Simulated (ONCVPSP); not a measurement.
**Osmium: generating and testing an ONCV potential**

Aim: build the potential from the settings below, then test how well it stands in for the atom: other configurations, scattering, ghost states and the plane-wave cutoff that it needs.

Program: ONCVPSP 4.0.1. Reference atom: PBEsol, scalar-relativistic, spherical and spin-unpolarised. All values are calculated.

### 1 Starting point

The settings as typed:

| Property | Result |
| --- | --- |
| element | osmium (Os, Z = 76) |
| type | optimised norm-conserving Vanderbilt (ONCV) |
| frozen core | [Kr] 4d10 |
| valence charge | 30 |
| reference configuration | 4f14 5s2 5p6 5d6 6s1.5 (charge +0.5) |
| partial waves | 5s+6s: rc 1.95 bohr, ncon 3, nbas 6, qcut 5.4 1/bohr, 2 projectors; 5p: rc 1.30 bohr, ncon 4, nbas 7, qcut 6.7 1/bohr, 2 projectors, debl 1.5 Ha; 5d: rc 2.40 bohr, ncon 3, nbas 8, qcut 7.8 1/bohr, 2 projectors, debl 3.2 Ha; 4f: rc 1.00 bohr, ncon 4, nbas 9, qcut 13.9 1/bohr, 2 projectors, debl 3.7 Ha |
| local potential | polynomial inside 0.85 bohr (lpopt 5, dvloc0 0 Ha) |
| core correction | not asked for |

The nodes and maxima of the atom's own shells, from an earlier all-electron run, set the scale for the radii.

All-electron outer shells of the reference configuration (PBEsol, scalar-relativistic, ld1.x):

| shell | level (eV) | outermost node (bohr) | outermost maximum (bohr) |
| --- | --- | --- | --- |
| 4d | -276.58 | 0.21 | 0.44 |
| 5s | -95.49 | 0.51 | 0.91 |
| 4f | -55.90 | – | 0.40 |
| 5p | -54.76 | 0.55 | 1.03 |
| 5d | -10.11 | 0.60 | 1.36 |
| 6s | -9.60 | 1.20 | 2.45 |
| 6p | -4.02 | 1.43 | 3.26 |

### 2 Generation

Os.dat reads:

```
# ATOM AND REFERENCE CONFIGURATION
# atsym  z   nc   nv     iexc    psfile
  Os 76.00    9    5  -116133      upf
#
#   n    l    f
    1    0    2.00
    2    0    2.00
    2    1    6.00
    3    0    2.00
    3    1    6.00
    3    2   10.00
    4    0    2.00
    4    1    6.00
    4    2   10.00
    4    3   14.00
    5    0    2.00
    5    1    6.00
    5    2    6.00
    6    0    1.50
#
# PSEUDOPOTENTIAL AND OPTIMIZATION
# lmax
    3
#
#   l,   rc,      ep,       ncon, nbas, qcut
    0    1.95    0.00    3    6    5.40
    1    1.30    0.00    4    7    6.70
    2    2.40    0.00    3    8    7.80
    3    1.00    0.00    4    9   13.90
#
# LOCAL POTENTIAL
# lloc, lpopt,  rc(5),   dvloc0
    4    5    0.85    0.00
#
# VANDERBILT-KLEINMAN-BYLANDER PROJECTORs
# l, nproj, debl
    0    2    1.50
    1    2    1.50
    2    2    3.20
    3    2    3.70
#
# MODEL CORE CHARGE
# icmod, fcfact, rcfact
    0    0.00    0.00
#
# LOG DERIVATIVE ANALYSIS
# epsh1, epsh2, depsh
   -5.00    5.00    0.04
#
# OUTPUT GRID
# rlmax, drl
    6.00    0.01
#
# TEST CONFIGURATIONS
# ncnf
    4
# nvcnf
#   n    l    f
    5
    4    3   14.00
    5    0    2.00
    5    1    6.00
    5    2    6.00
    6    0    2.00
#
    5
    4    3   14.00
    5    0    2.00
    5    1    6.00
    5    2    6.00
    6    0    1.00
#
    5
    4    3   14.00
    5    0    2.00
    5    1    6.00
    5    2    6.00
    6    0    0.00
#
    5
    4    3   14.00
    5    0    1.00
    5    1    6.00
    5    2    6.00
    6    0    2.00
#
```

Launch:

```
$ oncvpsp.x < Os.dat > Os.out
```

What the program wrote to Os.out (without the consistency checks and plot data):

```text
ONCVPSP  (Optimized Norm-Conservinng Vanderbilt PSeudopotential)
scalar-relativistic version 4.0.1

#   n    l    f        energy (Ha)
    1    0    2.00    -2.7142315E+03
    2    0    2.00    -4.7283508E+02
    2    1    6.00    -4.1174720E+02
    3    0    2.00    -1.1013723E+02
    3    1    6.00    -9.2204525E+01
    3    2   10.00    -7.2175029E+01
    4    0    2.00    -2.3342996E+01
    4    1    6.00    -1.7461558E+01
    4    2   10.00    -1.0163998E+01
    4    3   14.00    -2.0542672E+00
    5    0    2.00    -3.5090657E+00
    5    1    6.00    -2.0125791E+00
    5    2    6.00    -3.7150372E-01
    6    0    1.50    -3.5270849E-01

Reference configufation results
  iterations    27
  all-electron total energy (Ha)   -1.72487640D+04

Begin loop to  construct optimized pseudo wave functions
and semi-local pseudopoentials for all angular momenta

Calculating optimized projector #   1

 for l=   0

    Fraction of norm inside rc  0.989784
    Optimizing pswf for qcut=   5.41 a_B^-1,  ecut=  14.63 Ha
    Residual kinetic energy error=  4.68D-06 Ha

    Energy error per electron        Cutoff
         Ha          eV             Ha
         0.01000     0.27211        5.95
         0.00100     0.02721        7.67
         0.00010     0.00272        9.03
         0.00001     0.00027       11.88

Calculating optimized projector #   2

 for l=   0

    Fraction of norm inside rc  0.163518
    Optimizing pswf for qcut=   5.41 a_B^-1,  ecut=  14.63 Ha
    Residual kinetic energy error=  4.82D-05 Ha

    Energy error per electron        Cutoff
         Ha          eV             Ha
         0.01000     0.27211        4.85
         0.00100     0.02721        7.01
         0.00010     0.00272       13.33
         0.00001     0.00027       32.85

WARNING wellstate: negative energy specified for n= 6 l=  1
WARNING scattering state with energy  0.25000000
WARNING will be used for the first projector

   Wellstate for l =  1  n =  6
     eigenvalue =   0.2500
     asymptotic potential =   0.7500
     half-point radius =  2.8708

Calculating optimized projector #   1

 for l=   1

    Fraction of norm inside rc  0.672389
    Optimizing pswf for qcut=   6.71 a_B^-1,  ecut=  22.52 Ha
    Residual kinetic energy error=  5.75D-03 Ha

    Energy error per electron        Cutoff
         Ha          eV             Ha
         0.01000     0.27211       19.81
         0.00100     0.02721       68.89
         0.00010     0.00272       87.41
         0.00001     0.00027      120.03

Calculating optimized projector #   2

 for l=   1

    Fraction of norm inside rc  0.078095
    Optimizing pswf for qcut=   6.71 a_B^-1,  ecut=  22.52 Ha
    Residual kinetic energy error=  2.05D-03 Ha

    Energy error per electron        Cutoff
         Ha          eV             Ha
         0.01000     0.27211       10.05
         0.00100     0.02721       25.56
         0.00010     0.00272       54.76
         0.00001     0.00027       88.96

   Wellstate for l =  2  n =  8
     eigenvalue =   2.8285
     asymptotic potential =   3.3285
     half-point radius =  4.4322

Calculating optimized projector #   1

 for l=   2

    Fraction of norm inside rc  0.817262
    Optimizing pswf for qcut=   7.80 a_B^-1,  ecut=  30.40 Ha
    Residual kinetic energy error=  2.38D-10 Ha

    Energy error per electron        Cutoff
         Ha          eV             Ha
         0.01000     0.27211       12.37
         0.00100     0.02721       16.10
         0.00010     0.00272       19.33
         0.00001     0.00027       22.04

Calculating optimized projector #   2

 for l=   2

    Fraction of norm inside rc  0.168062
    Optimizing pswf for qcut=   7.80 a_B^-1,  ecut=  30.40 Ha
    Residual kinetic energy error=  4.71D-09 Ha

    Energy error per electron        Cutoff
         Ha          eV             Ha
         0.01000     0.27211       13.54
         0.00100     0.02721       17.46
         0.00010     0.00272       20.98
         0.00001     0.00027       23.94

   Wellstate for l =  3  n =  5
     eigenvalue =   1.6457
     asymptotic potential =   2.1457
     half-point radius =  2.1577

Calculating optimized projector #   1

 for l=   3

    Fraction of norm inside rc  0.933184
    Optimizing pswf for qcut=  13.91 a_B^-1,  ecut=  96.78 Ha
    Residual kinetic energy error=  7.77D-03 Ha

    Energy error per electron        Cutoff
         Ha          eV             Ha
         0.01000     0.27211       95.29
         0.00100     0.02721      313.71
         0.00010     0.00272      376.10
         0.00001     0.00027      602.69

Calculating optimized projector #   2

 for l=   3

    Fraction of norm inside rc  0.060296
    Optimizing pswf for qcut=  13.91 a_B^-1,  ecut=  96.78 Ha
    Residual kinetic energy error=  5.12D-03 Ha

    Energy error per electron        Cutoff
         Ha          eV             Ha
         0.01000     0.27211       91.97
         0.00100     0.02721      148.64
         0.00010     0.00272      395.38
         0.00001     0.00027      443.72

Construct Vanderbilt / Kleinmman-Bylander projectors

B matrix Hermiticity error, ll=   0
   1   2    5.0435E-04

  Orthonormal projector coefficients  2.0970E+01  1.9972E+00

B matrix Hermiticity error, ll=   1
   1   2    3.9173E-04

  Orthonormal projector coefficients  1.9793E+01  3.2689E+00

B matrix Hermiticity error, ll=   2
   1   2    2.4106E-04

  Orthonormal projector coefficients  1.4694E+01  1.9466E+00

B matrix Hermiticity error, ll=   3
   1   2    1.2128E-03

  Orthonormal projector coefficients -2.4286E+01 -1.1536E+01

Pseudoatom total energy -425.463131

Diagnostic tests using Vanderbilt-Kleinman-Bylander pseudopotentials
  1 or more projectors used as specified by nproj input data

   l    rcore       rmatch      e in        delta e   norm test  slope test

   0   1.9593038   2.0187925  -3.5090657   0.0000085   1.0004131   1.0003876
   0   1.9593038   2.0187925  -0.3527085   0.0000119   1.0000489   0.9999479

   1   1.3044850   1.3440920  -2.0125791  -0.0000253   1.0001799   1.0002106
   1   1.3044850   1.3440920   0.2500000  -0.0000026   1.0005150   1.0005150

   2   2.4012265   2.4741330  -0.3715037  -0.0000006   1.0000482   1.0000549
   2   2.4012265   2.4741330   2.8284963   0.0000201   1.0001813   1.0001813

   3   1.0026006   1.0330417  -2.0542672  -0.0000210   1.0005676   1.0006048
   3   1.0026006   1.0330417   1.6457328   0.0002381   1.0006867   1.0006867

 Testing for bound ghosts
   n   l    E NL Schr. Eq   E Basis Diag.   E Cutoff

       0                       -5.094497     33.92  WARNING - GHOST(-)
   1   0       -3.509057       -3.509018     33.92
   2   0       -0.352697       -0.341777     33.92

   2   1       -2.012604       -2.012350    130.67

   3   2       -0.371504       -0.371363     59.86

   4   3       -2.054288       -2.054123    492.22

 Testing for highly-localized positive-energy ghosts
       l    <radius>/rc     E Basis Diag.   E Cutoff

       1        0.521523        7.240201    130.67  WARNING - GHOST(+)

       2        0.966735       17.484690     59.86  WARNING - GHOST(+)

Test configuration 0

   n   l     f        eae           eps        diff
   1   0  2.0000-2714.23149776
   2   0  2.0000 -472.83507666
   2   1  6.0000 -411.74719579
   3   0  2.0000 -110.13722605
   3   1  6.0000  -92.20452507
   3   2 10.0000  -72.17502927
   4   0  2.0000  -23.34299596
   4   1  6.0000  -17.46155842
   4   2 10.0000  -10.16399792
   4   3 14.0000   -2.05426716   -2.05428819   -2.10D-05
   5   0  2.0000   -3.50906568   -3.50905721    8.47D-06
   5   1  6.0000   -2.01257907   -2.01260435   -2.53D-05
   5   2  6.0000   -0.37150372   -0.37150435   -6.29D-07
   6   0  1.5000   -0.35270849   -0.35269659    1.19D-05

    Total energies and differences
      AE_ref= -1.72487640D+04  AE_tst= -1.72487640D+04  dif=  0.00D+00
      PS_ref= -4.25463131D+02  PS_tst= -4.25463131D+02  dif= -1.11D-10
      PSP excitation error=  1.11D-10

Test configuration 1

   n   l     f        eae           eps        diff
   1   0  2.0000-2714.08824942
   2   0  2.0000 -472.69284873
   2   1  6.0000 -411.60494081
   3   0  2.0000 -109.99478727
   3   1  6.0000  -92.06208507
   3   2 10.0000  -72.03267607
   4   0  2.0000  -23.20044931
   4   1  6.0000  -17.31902489
   4   2 10.0000  -10.02151131
   4   3 14.0000   -1.91176550   -1.90993436    1.83D-03
   5   0  2.0000   -3.36619298   -3.36531052    8.82D-04
   5   1  6.0000   -1.86913249   -1.86903919    9.33D-05
   5   2  6.0000   -0.23100170   -0.23106077   -5.91D-05
   6   0  2.0000   -0.22739592   -0.22732822    6.77D-05

    Total energies and differences
      AE_ref= -1.72487640D+04  AE_tst= -1.72489087D+04  dif= -1.45D-01
      PS_ref= -4.25463131D+02  PS_tst= -4.25607826D+02  dif= -1.45D-01
      PSP excitation error=  3.27D-05

Test configuration 2

   n   l     f        eae           eps        diff
   1   0  2.0000-2714.38579469
   2   0  2.0000 -472.98815390
   2   1  6.0000 -411.90030764
   3   0  2.0000 -110.29047731
   3   1  6.0000  -92.35777797
   3   2 10.0000  -72.32819008
   4   0  2.0000  -23.49634127
   4   1  6.0000  -17.61488609
   4   2 10.0000  -10.31726651
   4   3 14.0000   -2.20752233   -2.20977946   -2.26D-03
   5   0  2.0000   -3.66254176   -3.66363365   -1.09D-03
   5   1  6.0000   -2.16648932   -2.16668506   -1.96D-04
   5   2  6.0000   -0.52123334   -0.52118682    4.65D-05
   6   0  1.0000   -0.48468018   -0.48477532   -9.51D-05

    Total energies and differences
      AE_ref= -1.72487640D+04  AE_tst= -1.72485550D+04  dif=  2.09D-01
      PS_ref= -4.25463131D+02  PS_tst= -4.25254012D+02  dif=  2.09D-01
      PSP excitation error= -9.32D-05

Test configuration 3

   n   l     f        eae           eps        diff
   1   0  2.0000-2714.72317134
   2   0  2.0000 -473.32248145
   2   1  6.0000 -412.23472805
   3   0  2.0000 -110.62501229
   3   1  6.0000  -92.69231756
   3   2 10.0000  -72.66253363
   4   0  2.0000  -23.83101156
   4   1  6.0000  -17.94950705
   4   2 10.0000  -10.65173201
   4   3 14.0000   -2.54186363   -2.54980406   -7.94D-03
   5   0  2.0000   -3.99678512   -4.00081570   -4.03D-03
   5   1  6.0000   -2.50101650   -2.50175133   -7.35D-04
   5   2  6.0000   -0.84361046   -0.84353482    7.56D-05

    Total energies and differences
      AE_ref= -1.72487640D+04  AE_tst= -1.72479324D+04  dif=  8.32D-01
      PS_ref= -4.25463131D+02  PS_tst= -4.24630979D+02  dif=  8.32D-01
      PSP excitation error= -5.77D-04

Test configuration 4

   n   l     f        eae           eps        diff
   1   0  2.0000-2714.69136943
   2   0  2.0000 -473.27289442
   2   1  6.0000 -412.18612419
   3   0  2.0000 -110.56597252
   3   1  6.0000  -92.63338896
   3   2 10.0000  -72.60392971
   4   0  2.0000  -23.77227499
   4   1  6.0000  -17.89074491
   4   2 10.0000  -10.59170242
   4   3 14.0000   -2.47416829   -2.53230237   -5.81D-02
   5   0  1.0000   -3.87723600   -3.91760097   -4.04D-02
   5   1  6.0000   -2.35427958   -2.36211872   -7.84D-03
   5   2  6.0000   -0.64179581   -0.64023938    1.56D-03
   6   0  2.0000   -0.53259988   -0.53474283   -2.14D-03

    Total energies and differences
      AE_ref= -1.72487640D+04  AE_tst= -1.72452966D+04  dif=  3.47D+00
      PS_ref= -4.25463131D+02  PS_tst= -4.21973965D+02  dif=  3.49D+00
      PSP excitation error= -2.18D-02
```

Run time: 5 s. Hardware: 1 thread of Intel Xeon 6975P-C, shared host.

The projector energies used in the p channel were -2.013, 0.250 Ha; the program set a typed value aside.

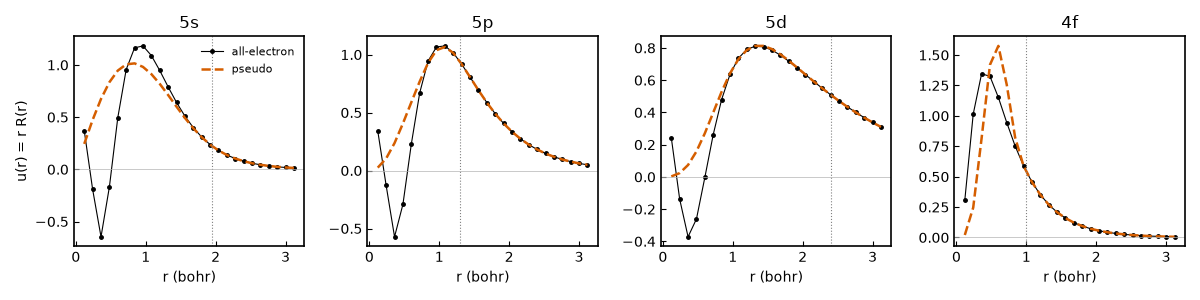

Bound waves of the atom and their pseudo partners (5s, 5p, 5d, 4f), with the matching radii dotted. The curves join 26 sampled radii, too few to resolve the innermost nodes.

### 3 Transferability, from the output's test configurations

The tests as a table, with energies relative to 4f14 5s2 5p6 5d6 6s1.5.

```csv
valence configuration,charge,ΔE all-electron (eV),error AE − PS (meV)
4f14 5s2 5p6 5d6 6s2,0,-3.936,+0.9
4f14 5s2 5p6 5d6 6s1,+1,5.688,-2.5
4f14 5s2 5p6 5d6 6s0,+2,22.628,-16
4f14 5s1 5p6 5d6 6s2,+1,94.352,-593
```

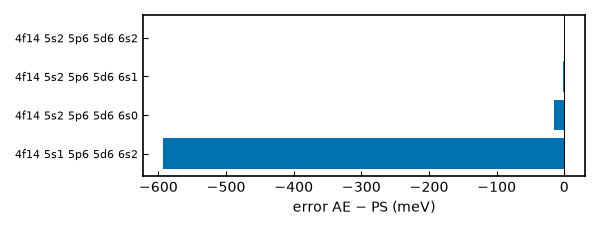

Error of the potential in each test configuration.

### 4 Does it scatter like the atom?

Taken from the files of the generation run. The phase is arctan(r·R′/R) of the radial function R, unwrapped, with energies in Ha. A pole is an energy at which the radial function vanishes at the test radius. The pseudo phase is shifted by a multiple of π to meet the all-electron one at the reference energy. Levels narrower than the energy grid can be missing from the poles. The last column is the largest difference on the grid between −0.5 and +0.5 Ha.

```tsv
channel	radius (bohr)	reference (Ha)	poles AE	poles PS	window around the reference with phases within 0.05 rad (Ha)	largest difference near zero (rad)
s	1.98	-0.35	-3.41, 3.18	-3.41, 3.07	below 4.7	0.001
p	1.32	-2.01	0.82	0.82	the whole range	0.000
d	2.43	-0.37	-0.04, 3.77	-0.04, 3.78	the whole range	0.000
f	1.01	-2.05	-1.28	-1.28	the whole range	0.000
```

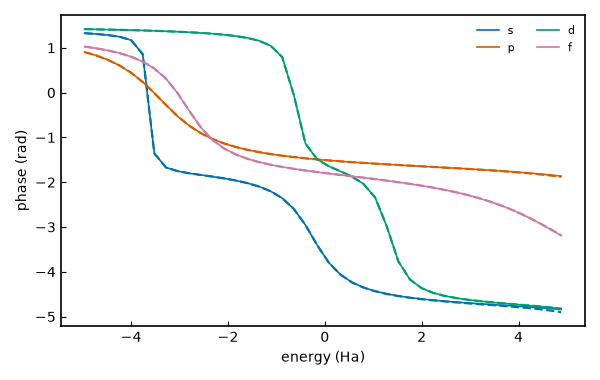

Phases by channel: all-electron solid, pseudo dashed.

### 5 Plane-wave cutoff and ghosts

Read off the output, the cutoffs (Ha) at which the residual kinetic energy of the hardest occupied pseudo-wave falls to 1 and 0.1 mHa per electron: 314 Ha and 376 Ha.

The program's own ghost test: GHOST(-) flagged for s at -138.6 eV; GHOST(+) flagged for p at 197.0 eV, d at 475.8 eV.

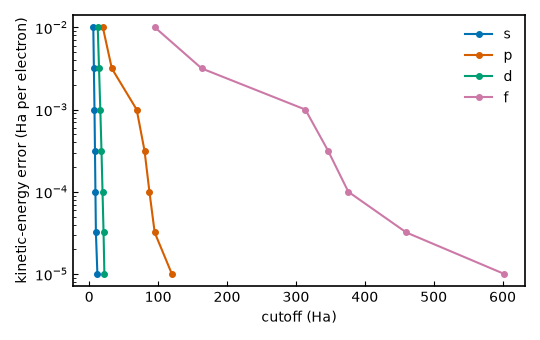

Convergence profile of the first projector's wave in each channel.

### 6 Outcome

```
                                                quantity                               value
  cutoffs for 1 and 0.1 mHa per electron, occupied waves                   314 Ha and 376 Ha
                                            bound ghosts                     s at -138.63 eV
                                          GHOST(+) flags            p at 197 eV, d at 476 eV
                            largest test error (AE − PS)  -593 meV, for 4f14 5s1 5p6 5d6 6s2
largest phase difference near zero energy, channels read                           0.001 rad
                 projector energies reset by the program                 p: -2.013, 0.250 Ha
```

What this shows: A bound ghost (s) makes it unfit for use: electrons can fall into a state that the atom doesn't have. The worst unpolarised test, 4f14 5s1 5p6 5d6 6s2, is off by 593 meV on 94.4 eV; by total energies transferability rates as poor. That test lies far up in energy; among those under 40 eV, nearer to bonding, the largest error is 16 meV. By its cutoff, 314 Ha for the looser tolerance, it is very hard. At the looser tolerance the 4f wave is the slowest; 5p needs 69 Ha. Near zero energy the phases of the channels with partial waves agree within 0.001 rad. The program also flags highly localised states, GHOST(+) (p, d). These are tests on the free atom; a crystal test is still owed.
